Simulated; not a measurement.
# The puckered GeSe bilayer (AB) under a gate

How does the puckered GeSe bilayer (AB) take up charge from its gate?

Main program and level: unnamed code; plane-wave DFT, PBE-D3(BJ), built-in PAW, in the first sound run; inputs show where later runs differ.

**1. The starting structure**

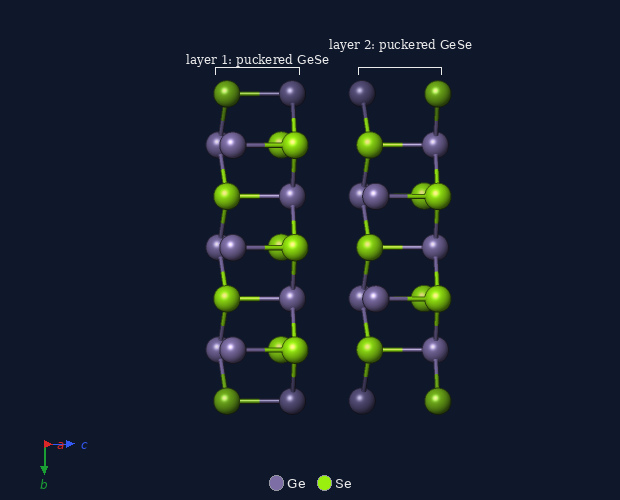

The starting structure, seen from the side, with the c axis across the page (germanium purple, selenium green). 1×2×1 cells are drawn. Some periodic images of atoms are drawn too.

The cell holds 8 atoms: 4 Ge and 4 Se. Its edges and angles: a = 4.260 Å, b = 3.980 Å, c = 47.392 Å, α = 90.0°, β = 90.0°, γ = 90.0°. Regions: layer 1: puckered GeSe, 4 atoms (2 Ge and 2 Se); layer 2: puckered GeSe, 4 atoms (2 Ge and 2 Se). Vacuum lies along c.

**2. Relaxation**

s

The starting cell is a guess, so the in-plane lattice and the atoms are relaxed first, with the slab cut off from its images along the normal.

input.yaml

```yaml
crystal:
  lattice:
    - [4.26, 0.0, 0.0]
    - [0.0, 3.98, 0.0]
    - [0.0, 0.0, 47.3920000006]
  atoms:
    - { symbol: Ge, position: [0.06, 0.0, 0.4135719109] }
    - { symbol: Se, position: [0.44, 0.5, 0.4156819716] }
    - { symbol: Se, position: [0.94, 0.0, 0.4662390277] }
    - { symbol: Ge, position: [0.56, 0.5, 0.4683490885] }
    - { symbol: Ge, position: [0.06, 0.5, 0.5316509115] }
    - { symbol: Se, position: [0.44, 0.0, 0.5337609723] }
    - { symbol: Se, position: [0.94, 0.5, 0.5843180284] }
    - { symbol: Ge, position: [0.56, 0.0, 0.5864280891] }
  periodic: [true, true, false]
kpoints:
  mp_grid: { grid: [8, 8, 1] }
hamiltonian:
  xc: pbe
  dispersion: d3bj
scf:
  occupations: { method: fermi_dirac, width: 0.05 }
  convergence: { dr2_threshold: 1.0e-09 }
relax:
  f_tol: 0.004
  max_steps: 90
  cell: {}
output:
  write_potential: true
  write_density: true
  volumetric_format: npy
```

Launch:

```sh
dft run input.yaml --threads 8 --pin off --max-ram 16384MiB --backend cpu --events-out ev --progress --plain --runs-dir out
```

Numbers of over 12 decimals in the logs are rounded to 6 here.

The log of the run:

```text
Warning: relax.cell: scf.convergence.dr2_threshold = 1e-9 eV is looser than the 2.41729187573e-10 eV advised for a relaxation that steers and ends on the stress (1e-10 eV for each atom of the cell: 8, times the square of relax.cell.stress_2d_tol = 0.05 N/m over 18.2 Å (the atoms' height at the walk's start and 5 Å past either face), 2.748e-2 GPa, over a crystal's default 0.05). What an SCF threshold leaves in a stress goes as its square root, and in the free energy as the threshold itself, and one threshold admits the most on a small cell: [figures from the program's tests cut] Set scf.convergence.dr2_threshold to 2.41729187573e-10 eV or tighter. [rest of the remark cut]
Engine: dft, x86_64-unknown-linux-gnu
Pseudopotentials: kind: paw
Pseudopotential: Ge, paw, valence charge 14, recommended cutoff 420 eV (normal), Ge.paw
Pseudopotential: Se, paw, valence charge 16, recommended cutoff 420 eV (normal), Se.paw
Functional definition: PBE
  parameter kappa = 0.804
  parameter beta = 0.066725
  exchange = pbe_x(kappa = kappa, mu = beta*pi^2/3)
  correlation = pbe_c(beta = beta)
Crystal: 8 atoms, lattice volume = 803.522 Å³
Basis set: ecut = 420 eV, 15757 PW (Γ), exchange–correlation on 60×54×640 points (8 copies of the dense FFT grid, shifted against one another)
Bands: 72, of which v1, the nominal top of the filled ones, is band 60 counted from 1 (59 counted from 0)
Symmetry: 4 space group operations
Space group: Pmc21 (ITA 26), of the structure as read, at distance tolerance 9.3e-5 Å
k-points: 25 of 64 (time reversal used)
Non-local potential: Ge, projectors of the file, l = 0: 2, l = 1: 2, l = 2: 3, l = 3: 1
Non-local potential: Se, projectors of the file, l = 0: 2, l = 1: 2, l = 2: 3, l = 3: 1
PAW form: soft (Blöchl's): semilocal exchange-correlation on the pseudo side does not see the compensation charge
PAW one-centre angular grid: Ge, 590 points (default); XC on 64 Gauss nodes
PAW one-centre angular grid: Se, 590 points (default); XC on 64 Gauss nodes
Initial density: superposition of atomic densities (neutral atoms: chi_scale 0, normalization atom), corrected by the library's trained network
Initial wavefunctions: pseudopotential atomic-orbital guess
Functional: x = pbe(κ = 0.804, μ = 0.219515), c = pbe(β = 0.066725)
SCF iter   1: F=—  HF=-39060.154143 eV  |F-HF|=—  |Δ(HF+E_count)|=         —  Δρ=9.93e-4  dr2=3.06e-2  ethr=1.77e-3  ⟨swp⟩=10.1  Hψ=8078  notcnv=0  defer=20
preconditioner: auto → Resta (q_TF=auto, 1.987 Å⁻¹)  ε∞=1.8  [insulator: Δε(μ)=1.312 eV  Ē_g=9.125 eV  σ=0.050 eV  W_gap=1.00  n_scr=108 (ndim 8)  ℏωp=8.3 eV  f_vac=0.746  D(μ)=0.00/eV (n_scr^D=0)  ε∞_Penn≈1.8  vacuum switching on, ρ_ref=6.0e-3 e/Å³]
SCF iter   2: F=—  HF=-39060.148514 eV  |F-HF|=—  |Δ(HF+E_count)|=   5.63e-3  Δρ=7.24e-4  dr2=4.64e-2  ethr=2.55e-5  ⟨swp⟩=3.8  Hψ=4118  notcnv=0  defer=99
SCF iter   3: F=—  HF=-39060.144161 eV  |F-HF|=—  |Δ(HF+E_count)|=   4.35e-3  Δρ=3.81e-4  dr2=4.96e-3  ethr=2.55e-5  ⟨swp⟩=2.2  Hψ=2130  notcnv=0  defer=99
SCF iter   4: F=—  HF=-39060.144096 eV  |F-HF|=—  |Δ(HF+E_count)|=   6.53e-5  Δρ=1.40e-4  dr2=3.16e-4  ethr=4.13e-6  ⟨swp⟩=2.4  Hψ=1962  notcnv=0  defer=99
SCF iter   5: F=—  HF=-39060.144204 eV  |F-HF|=—  |Δ(HF+E_count)|=   1.08e-4  Δρ=3.35e-5  dr2=1.57e-5  ethr=2.63e-7  ⟨swp⟩=3.0  Hψ=2512  notcnv=0  defer=99
SCF iter   6: F=—  HF=-39060.144196 eV  |F-HF|=—  |Δ(HF+E_count)|=   7.73e-6  Δρ=1.26e-5  dr2=1.13e-6  ethr=1.31e-8  ⟨swp⟩=3.5  Hψ=3242  notcnv=0  defer=99
SCF iter   7: F=—  HF=-39060.144266 eV  |F-HF|=—  |Δ(HF+E_count)|=   6.97e-5  Δρ=3.79e-6  dr2=1.58e-7  ethr=9.40e-10  ⟨swp⟩=3.0  Hψ=3385  notcnv=0  defer=99
SCF iter   8: F=—  HF=-39060.144266 eV  |F-HF|=—  |Δ(HF+E_count)|=   1.61e-7  Δρ=9.08e-7  dr2=6.35e-9  ethr=1.31e-10  ⟨swp⟩=3.0  Hψ=3339  notcnv=0  defer=99
SCF iter   9: F=-39060.144266 eV  HF=-39060.144266 eV  |F-HF|=9.74e-9  |Δ(HF+E_count)|=   1.44e-8  Δρ=3.31e-7  dr2=6.11e-10  ethr=1.00e-12  ⟨swp⟩=11.1  Hψ=11847  notcnv=0
SCF 1 converged in 9 iterations: F = -39060.144266 eV  dr2 = 6.11e-10
  greatest PAW one-centre occupation: 1.000 electrons in one spin orbital (limit 2), on the Se atom at site 2 (counted from 0), in its partial waves of l = 2
relax step   1: F+E_penalty+E_count = -39060.14426608 eV  Δ(F+E_penalty+E_count) = +0.000e0 eV  max|allowed force component| = 5.011e-1 eV/Å  Δτ_max = 0.0000 Å  P = +1.798 N/m  Ω = 803.522 Å³  fix = [c, alpha, beta]  reactions: c +0.000 N/m  (9 SCF iters, accepted)
Crystal: 8 atoms, lattice volume = 793.236 Å³
Basis set: ecut = 420 eV, 15569 PW (Γ), exchange–correlation on 60×54×640 points (8 copies of the dense FFT grid, shifted against one another)
Initial density: handed on by an earlier stage of this run
Initial wavefunctions: those handed on with the density
iter 1 solved again at ethr=1.07e-4 eV; its pass at ethr=3.10e-3 eV (dr2=1.29e-1 eV) is discarded
SCF iter   1: F=—  HF=-39060.184324 eV  |F-HF|=—  |Δ(HF+E_count)|=         —  Δρ=4.48e-3  dr2=1.29e-1  ethr=1.07e-4  ⟨swp⟩=3.5  Hψ=9669  notcnv=0
preconditioner: auto → Resta (q_TF=auto, 1.992 Å⁻¹)  ε∞=1.8  [insulator: Δε(μ)=1.036 eV  Ē_g=9.082 eV  σ=0.050 eV  W_gap=1.00  n_scr=106 (ndim 8)  ℏωp=8.3 eV  f_vac=0.753  D(μ)=0.00/eV (n_scr^D=0)  ε∞_Penn≈1.8  vacuum switching on, ρ_ref=6.0e-3 e/Å³]
SCF iter   2: F=—  HF=-39060.168824 eV  |F-HF|=—  |Δ(HF+E_count)|=   1.55e-2  Δρ=2.22e-3  dr2=3.02e-2  ethr=1.07e-4  ⟨swp⟩=3.2  Hψ=2606  notcnv=0
SCF iter   3: F=—  HF=-39060.175315 eV  |F-HF|=—  |Δ(HF+E_count)|=   6.49e-3  Δρ=1.20e-3  dr2=7.05e-2  ethr=2.52e-5  ⟨swp⟩=4.7  Hψ=4412  notcnv=0  recentre
SCF iter   4: F=—  HF=-39060.169048 eV  |F-HF|=—  |Δ(HF+E_count)|=   6.27e-3  Δρ=3.53e-4  dr2=5.99e-3  ethr=2.52e-5  ⟨swp⟩=3.0  Hψ=2472  notcnv=0  defer=33
SCF iter   5: F=—  HF=-39060.168532 eV  |F-HF|=—  |Δ(HF+E_count)|=   5.15e-4  Δρ=1.35e-4  dr2=1.06e-4  ethr=4.99e-6  ⟨swp⟩=2.7  Hψ=2352  notcnv=0  defer=37
SCF iter   6: F=—  HF=-39060.168564 eV  |F-HF|=—  |Δ(HF+E_count)|=   3.18e-5  Δρ=3.55e-5  dr2=8.52e-6  ethr=8.87e-8  ⟨swp⟩=3.1  Hψ=3085  notcnv=0  defer=37
SCF iter   7: F=—  HF=-39060.168647 eV  |F-HF|=—  |Δ(HF+E_count)|=   8.27e-5  Δρ=8.45e-6  dr2=5.05e-7  ethr=7.10e-9  ⟨swp⟩=3.0  Hψ=3380  notcnv=0  defer=37
SCF iter   8: F=—  HF=-39060.168647 eV  |F-HF|=—  |Δ(HF+E_count)|=   3.27e-7  Δρ=2.67e-6  dr2=5.85e-8  ethr=4.21e-10  ⟨swp⟩=3.0  Hψ=3194  notcnv=0  defer=37
SCF iter   9: F=—  HF=-39060.168647 eV  |F-HF|=—  |Δ(HF+E_count)|=   9.77e-8  Δρ=7.92e-7  dr2=4.40e-9  ethr=4.88e-11  ⟨swp⟩=3.3  Hψ=3272  notcnv=0  defer=37
[...]
relax step   8: F+E_penalty+E_count = -39060.26597241 eV  Δ(F+E_penalty+E_count) = -6.340e-5 eV  max|allowed force component| = 9.216e-4 eV/Å  Δτ_max = 0.0024 Å  P = +0.006 N/m  Ω = 803.742 Å³  energy of the carried Pulay correction = -6.061e-6 eV  fix = [c, alpha, beta]  reactions: c +0.000 N/m  (6 SCF iters, accepted)
Initial wavefunctions: pseudopotential atomic-orbital guess (no wavefunctions were taken with the density)
iter 1 solved again at ethr=2.74e-7 eV; its pass at ethr=3.10e-3 eV (dr2=3.29e-4 eV) is discarded
SCF iter   1: F=—  HF=-39060.248006 eV  |F-HF|=—  |Δ(HF+E_count)|=         —  Δρ=2.24e-4  dr2=9.27e-6  ethr=2.74e-7  ⟨swp⟩=5.4  Hψ=13957  notcnv=0
preconditioner: auto → Resta (q_TF=auto, 1.987 Å⁻¹)  ε∞=1.8  [insulator: Δε(μ)=1.151 eV  Ē_g=8.991 eV  σ=0.050 eV  W_gap=1.00  n_scr=104 (ndim 8)  ℏωp=8.3 eV  f_vac=0.748  D(μ)=0.00/eV (n_scr^D=0)  ε∞_Penn≈1.8  vacuum switching on, ρ_ref=5.9e-3 e/Å³]
SCF iter   2: F=—  HF=-39060.259610 eV  |F-HF|=—  |Δ(HF+E_count)|=   1.16e-2  Δρ=1.13e-4  dr2=3.35e-6  ethr=7.72e-9  ⟨swp⟩=4.1  Hψ=3793  notcnv=0  defer=1
SCF iter   3: F=—  HF=-39060.264929 eV  |F-HF|=—  |Δ(HF+E_count)|=   5.32e-3  Δρ=3.48e-5  dr2=8.23e-6  ethr=2.79e-9  ⟨swp⟩=3.1  Hψ=2666  notcnv=0  defer=5  recentre
SCF iter   4: F=—  HF=-39060.265898 eV  |F-HF|=—  |Δ(HF+E_count)|=   9.69e-4  Δρ=6.46e-6  dr2=1.48e-7  ethr=2.79e-9  ⟨swp⟩=2.6  Hψ=2321  notcnv=0  defer=7
SCF iter   5: F=—  HF=-39060.265985 eV  |F-HF|=—  |Δ(HF+E_count)|=   8.63e-5  Δρ=9.34e-7  dr2=5.91e-9  ethr=1.23e-10  ⟨swp⟩=3.1  Hψ=2560  notcnv=0  defer=7
iter 6 met the thresholds in force, and the SCF goes on: an eigenvalue changes by 11.43 meV, over its tolerance of 1.05 meV (output.eigenvalues, Limitations)
SCF iter   6: F=-39060.265989 eV  HF=-39060.265989 eV  |F-HF|=1.58e-7  |Δ(HF+E_count)|=   4.00e-6  Δρ=2.83e-7  dr2=6.10e-10  ethr=1.00e-12  ⟨swp⟩=18.2  Hψ=13742  notcnv=0
iter 7 met the thresholds in force, and the SCF goes on: an eigenvalue changes by 2.02 meV, over its tolerance of 1.03 meV (output.eigenvalues, Limitations)
SCF iter   7: F=-39060.265989 eV  HF=-39060.265989 eV  |F-HF|=4.90e-9  |Δ(HF+E_count)|=   1.53e-7  Δρ=8.39e-8  dr2=8.92e-11  ethr=1.00e-12  ⟨swp⟩=7.2  Hψ=9998  notcnv=0
Mixer restart at iter 7: flushing history
SCF iter   8: F=-39060.265989 eV  HF=-39060.265989 eV  |F-HF|=7.06e-10  |Δ(HF+E_count)|=   5.00e-9  Δρ=1.08e-7  dr2=2.80e-10  ethr=1.00e-12  ⟨swp⟩=6.5  Hψ=10034  notcnv=0
WARN: dispersion: an atom stands within reach of a switch of its C6 between two reference coordination numbers of its element: through that C6 alone, e_disp changes by 0.025 eV or more while the distances to its neighbours run over a stretch of 0.05 Å that contains this geometry (sites counted from 0 in the run's list of atoms or, in a supercell that it derives, in that cell's: here a list of 8) — site 3 (Ge): coordination number 3.248 (about 3.02 to 3.47 with every neighbour 0.05 Å farther or nearer), switch near 3.408 between the references 2.919 (weight 0.78) and 3.897 (weight 0.22), e_disp changing by some 0.03 eV; [rest of the remark cut]
SCF 9 converged in 8 iterations: F = -39060.265989 eV  dr2 = 2.80e-10
relax step   9: F+E_penalty+E_count = -39060.26598881 eV  Δ(F+E_penalty+E_count) = -1.640e-5 eV  max|allowed force component| = 9.210e-4 eV/Å  Δτ_max = 0.0000 Å  P = +0.006 N/m  Ω = 803.742 Å³  fix = [c, alpha, beta]  reactions: c +0.000 N/m  stress off target by 8.05e-3 N/m on what of the cell is left free  SCF on the basis re-selected at this cell (its energy is not comparable with the rows above)  (8 SCF iters)
basis re-selected at this cell: Δ(F+E_penalty+E_count) = -1.640e-5 eV, ΔP = -0.000 N/m vs the last step (what re-selecting the basis moved, of the pressure what is left beyond the Pulay correction that the steps carried, after the strain that the cell walked since its last selection, with what the two solves' SCF thresholds leave and, on support functions, any second-order correction that the steps lacked; it is no m [...]
dispersion: the relaxed geometry stands within reach of a switch of an atom's C6, across which e_disp changes (each atom's share, over what another start of this relaxation can change, by strains that relax.cell.fix and crystal.periodic leave, which move a neighbour at the mean distance by 0.05 Å at the most, and each atom moved with its periodic images by 0.025 Å at the most, and none along a coordinate that relax.c [...]
SCF converged after 8 iterations
an eigenvalue changed by more than its tolerance at an iteration that met the thresholds in force, so the SCF went on 2 times, its first undamped step at iteration 7: the last check found none over its tolerance
Free energy (F): -39060.265989 eV
Harris-Foulkes:  -39060.265989 eV  (|F-HF|=7.06e-10)
Internal energy: -39060.265987 eV  (E = F + TS)
E sigma→0 (E₀):  -39060.265988 eV
Entropy (-TS):   -0.000001 eV (-0.000 meV/atom)
Fermi energy:    -4.051627 eV
--- Per-component energies (eV) ---
  E_band       = -3657.174924
  E_kinetic    = 909.081265
  E_local      = -657445.992881  (includes V_loc(G=0)·N_el)
  E_nonlocal   = -726.478276
  E_hartree    = 327295.932654
  E_xc         = -716.823209
  E_vxc        = -646.965769  (∫ρ·V_xc dr)
  E_paw        = -15704.408719  (= ΣΔE_a)
  E_vpaw       = -338.685276  (= ΣTr[D̂ρ^β])
  E_aug_tail   = -0.001209  (compensation charges beyond the density's cutoff)
  E_ewald      = 307330.772209
  E_disp       = -2.347822  (pairwise vdW)
  E_smearing   = -0.000001  (= −TS)
  E_closure    = -0.000000  (closes the sum)
  Σ components = -39060.265989   (vs F -39060.265989, Δ=0.00e0)
--- Forces (eV/Å), atoms counted from 1 ---
  atom   1  Ge    -0.00031620     0.00000000    -0.00087744
  atom   2  Se     0.00072918     0.00000000     0.00013431
  atom   3  Se     0.00050804    -0.00000000     0.00030482
  atom   4  Ge    -0.00092101     0.00000000     0.00037762
  atom   5  Ge    -0.00092101     0.00000000    -0.00037762
  atom   6  Se     0.00050804    -0.00000000    -0.00030482
  atom   7  Se     0.00072918     0.00000000    -0.00013431
  atom   8  Ge    -0.00031620     0.00000000     0.00087744
  max |Σ_I F_I| component: 1.54e-8 eV/Å
--- 2D stress c σ (N/m, compression-positive) ---
        0.008051       0.000000       0.000000
        0.000000       0.003071       0.000000
        0.000000       0.000000       0.000000
  P = ½ c Tr σ = 0.0056 N/m
--- Band table (eV; the first three rows and the last of 25) ---
  k-point 0: bands = [... 56 lower, -6.4137, -6.2323, -5.2105, -5.1198, -3.3822, -2.0672, -1.8745, -1.8301, ... 8 higher]
  k-point 1: bands = [... 56 lower, -6.1351, -6.0624, -5.2066, -5.1432, -3.3698, -1.9883, -1.6605, -1.4253, ... 8 higher]
  k-point 2: bands = [... 56 lower, -5.8108, -5.7223, -5.3344, -5.2867, -3.2317, -2.7721, -2.5588, -2.0028, ... 8 higher]
  k-point 24: bands = [... 56 lower, -6.3198, -6.3198, -6.3095, -6.3095, -1.6252, -1.6252, -1.4650, -1.4650, ... 8 higher]
  the weakly bound empty levels are not read free of the cell's end (no_gap_told)
--- Relaxed structure (8 steps of the walk, 8 accepted, 1 SCFs on fresh bases) ---
  F+E_penalty+E_count = -39060.26598881 eV   max|allowed force component| = 9.210e-4 eV/Å   (the final SCF, on the basis selected at the relaxed cell)
  cell:  # Å, volume = 803.7421 Å³
    - [4.315874, 0.0, 0.0]
    - [0.0, 3.929551, 0.0]
    - [0.0, 0.0, 47.3920000006]
  atoms:
    - { symbol: Ge, position: [0.045945, 0, 0.414846] }
    - { symbol: Se, position: [0.452434, 0.5, 0.415204] }
    - { symbol: Se, position: [0.953618, 0, 0.467677] }
    - { symbol: Ge, position: [0.548002, 0.5, 0.468514] }
    - { symbol: Ge, position: [0.048002, 0.5, 0.531486] }
    - { symbol: Se, position: [0.453618, 0, 0.532323] }
    - { symbol: Se, position: [0.952434, 0.5, 0.584796] }
    - { symbol: Ge, position: [0.545945, 0, 0.585154] }
```

Elapsed: 2 min, on 8 threads of Intel Xeon at 2.60GHz (Ice Lake), shared host; peak memory 3 GiB.

The steps of the relaxation:

```csv
step,energy less that of the first step (eV),largest force component (eV/Å),volume (Å³)
1,0.0000,0.5011,803.52
2,-0.0244,0.3594,793.24
3,-0.1100,0.1094,797.12
4,-0.1129,0.0965,798.62
5,-0.1208,0.0367,803.40
6,-0.1215,0.0138,804.62
7,-0.1216,0.0114,802.93
8,-0.1217,0.0009,803.74
9*,-0.1217,0.0009,803.74
```

Relaxation steps marked * repeat the geometry before them on a plane-wave basis chosen anew for their cell, so energy and pressure can jump there.

Forces are held to the 4 operations that the run works with; a distortion that breaks them can't arise in this run.

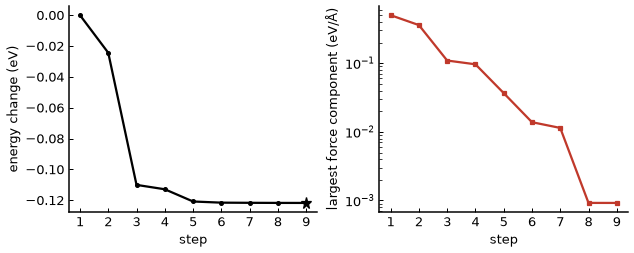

Energy and largest force along the relaxation. Stars mark steps on a basis chosen anew.

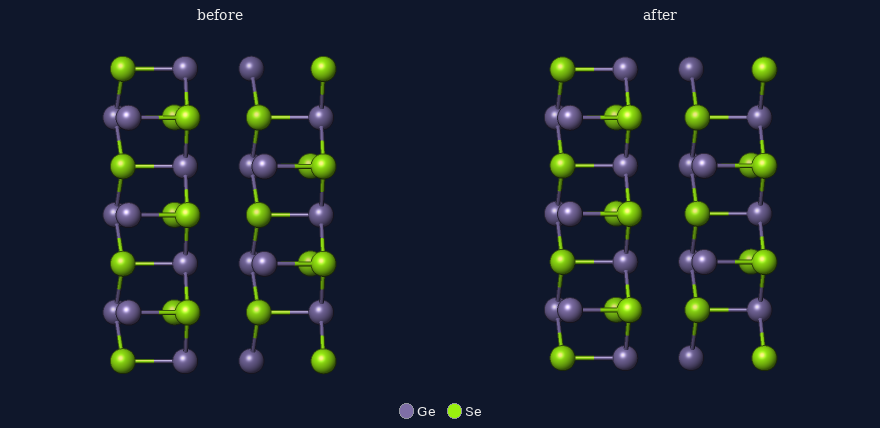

The structure before and after the relaxation, drawn at the same scale.

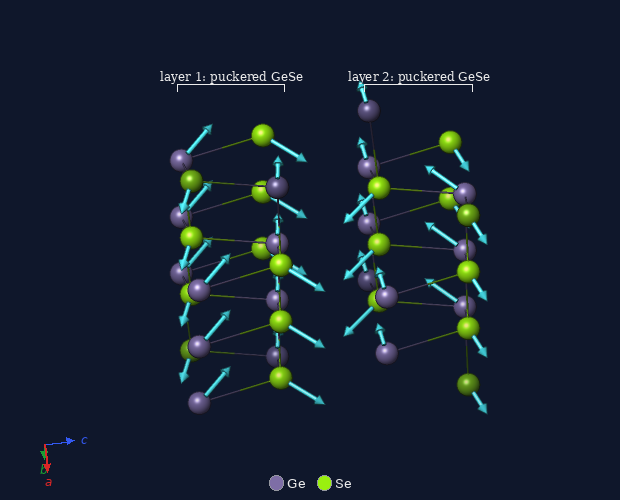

Displacements in the relaxation, exaggerated, measured against the changing cell; the longest in the cell stands for 0.09 Å. 1×2×1 cells are drawn. Some periodic images of atoms are drawn too.

```csv
cell as run,before,after,change
a (Å),4.260,4.316,+1.3 %
b (Å),3.980,3.930,-1.3 %
```

The atoms that moved most (Å, along periodic axes as changes of fractional coordinates times the final cell, across vacuum about the mean position):

```csv
atom,dx,dy,dz,length
Se3,0.059,0.000,0.068,0.090
Se6,0.059,0.000,-0.068,0.090
Ge1,-0.061,0.000,0.060,0.086
Ge8,-0.061,0.000,-0.060,0.086
Se2,0.054,0.000,-0.023,0.058
Se7,0.054,0.000,0.023,0.058
Ge4,-0.052,0.000,0.008,0.052
Ge5,-0.052,0.000,-0.008,0.052
```

The lattice constant a goes from 4.260 to 4.316 Å.

(Part 1 of 3 ends here.)

[Logs are printed without paths, hosts, clocks, repeated set-up lines and the standing remarks that a program may print on its own settings, such as how far it seeks lower states.]

[Hosts, paths, dates, database ids (printed as entryN), source tags and the programs' standing remarks are cut or masked in the printed files.]

[Maps of the electrostatic potential energy from the program leave out the sawtooth potential of an applied field or a dipole correction, so their vacuum need not be flat; planar profiles and work functions include it.]
